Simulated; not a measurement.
# Emission and its phonon sideband, S = 1.6

A model of a colour centre with displaced harmonic modes; the modes are chosen for illustration and stand for no material. The left panel shows one vibration and how strongly an electronic transition excites it, the right one the spectrum that follows, at 4 K, 300 K and 600 K. The transition without any vibration lies at 1.634 eV (dashed).

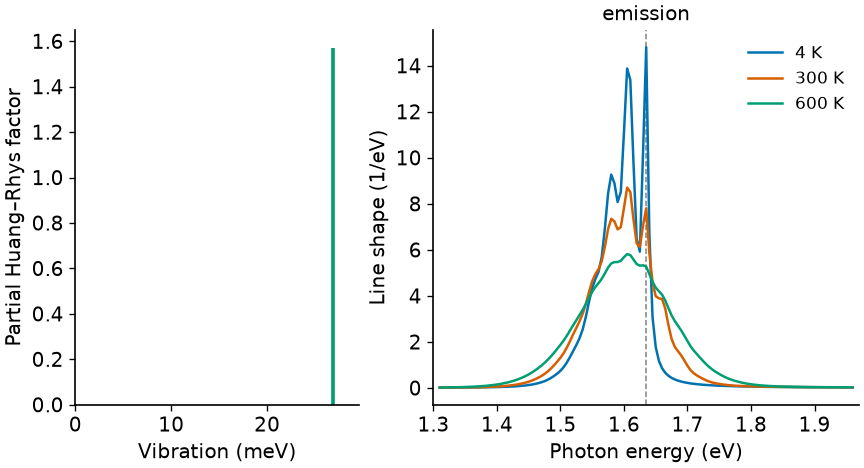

The Huang–Rhys factor is 1.57, the mean number of quanta that the transition leaves behind at low temperature, and the relaxation energy 0.04 eV. At absolute zero the zero-phonon line has a share exp(−1.57) = 0.21 of the line shape, before the factor of the photon energy that emission and absorption add; the rest makes the sideband.

Values given without a source come from calculations.

The run (sum-sidebands (post-processing)) took 0.23 s on 1 thread of Arm Neoverse N1, shared host.
